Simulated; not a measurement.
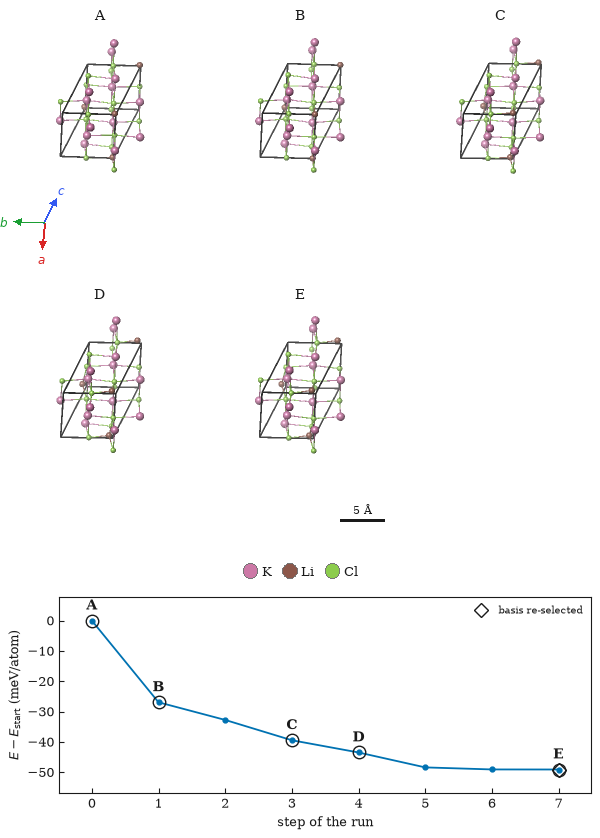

Frames of a relaxation of crystalline K₃LiCl₄ (built on the Li3TaO4-139 type type), marked on the history of the run. A ball-and-stick model of the cell of the calculation, reduced to other axes, seen from a free direction. Lengths and directions refer to the drawn axes.

Case: shaken.

Computed with DFT, PBEsol, plane waves, PAW.

Input
```yaml
crystal:
  lattice:
    - [-3.0248014609, 3.0262800545, 5.7813847211]
    - [3.0171182029, -3.1531241374, 5.8419723519]
    - [2.9682503512, 3.0965730276, -5.8458789243]
  atoms:
    - { symbol: K, position: [0.4747412264, 0.5015738299, -0.0149466262] }
    - { symbol: K, position: [0.2419585931, 0.7559671331, 0.5128017327] }
    - { symbol: K, position: [0.738534154, 0.2384390025, 0.4633090071] }
    - { symbol: Li, position: [-0.0133849055, 0.0179399237, -0.0056416967] }
    - { symbol: Cl, position: [0.0137108606, 0.5254565075, 0.5137081713] }
    - { symbol: Cl, position: [0.7838428632, 0.7901091565, -0.011371656] }
    - { symbol: Cl, position: [0.4862476517, -0.016983991, 0.4682004805] }
    - { symbol: Cl, position: [0.1939480833, 0.1987721758, -0.0259276435] }
kpoints:
  mp_grid: { grid: [4, 4, 4] }
hamiltonian:
  xc: pbesol
scf:
  occupations: { method: fermi_dirac, width: 0.05 }
relax:
  f_tol: 0.01
  cell: {}
  max_steps: 120
```

Launched with:
```bash
dft run input.yaml --threads 4 --pin off --max-ram 4608MiB --backend cpu --events-out ev --progress --plain --runs-dir out
```

> What happens along the run?

The energy falls by 49.1 meV per atom in 6 accepted moves (7 points after the start). The largest force component goes from 0.91 to 0.0061 eV/Å. Pressure: 1.25 GPa at the start and 0.01 GPa at the end. At 1 point the geometry stayed and the basis and grid were re-selected for the new cell (energy shift of less than 0.05 meV per atom at most each time). Li4 moves most relative to the cell: 0.48 Å along [−1 1 0]. Largest moves by element: Li 0.48 Å, Cl 0.46 Å, K 0.16 Å. The volume changes by +5.9 %, with a 5.986 → 6.177 Å (+3.2 %), b 6.123 → 6.176 Å (+0.9 %), c 7.139 → 7.337 Å (+2.8 %), α 113.8° → 114.6°, β 114.2° → 114.6°, γ 91.1° → 90.6°. Among the contacts that change: Li4–Cl7 3.037 → 2.366 Å, Li4–Cl5 2.993 → 2.367 Å, K2–Cl5 2.672 → 2.978 Å, K1–Cl7 2.852 → 3.097 Å. Bond angles that change, for instance: Cl6–Li4–Cl8 174.2° → 153.8°, Cl5–K1–Cl7 88.9° → 102.4°, K3–Cl8–Li4 100.9° → 87.9°. The space group (tolerance 0.01 Å) goes from P1 (No. 1) to Fmm2 (No. 42). The run took 50 s on 4 threads of Arm Neoverse V1, with other jobs on the host, peak memory 0.65 GiB. Energy changes below include the shifts from bases selected anew. From step 0 to 1: Cl5 moves most (0.20 Å), volume +2.5 %, energy −26.9 meV per atom. From step 1 to 3: Li4 moves most (0.34 Å), volume +1.3 %, energy −12.5 meV per atom. From step 3 to 4: Li4 moves most (0.19 Å), volume +0.5 %, energy −4.0 meV per atom. From step 4 to 7: Cl8 moves most (0.12 Å), volume +1.6 %, energy −5.6 meV per atom.
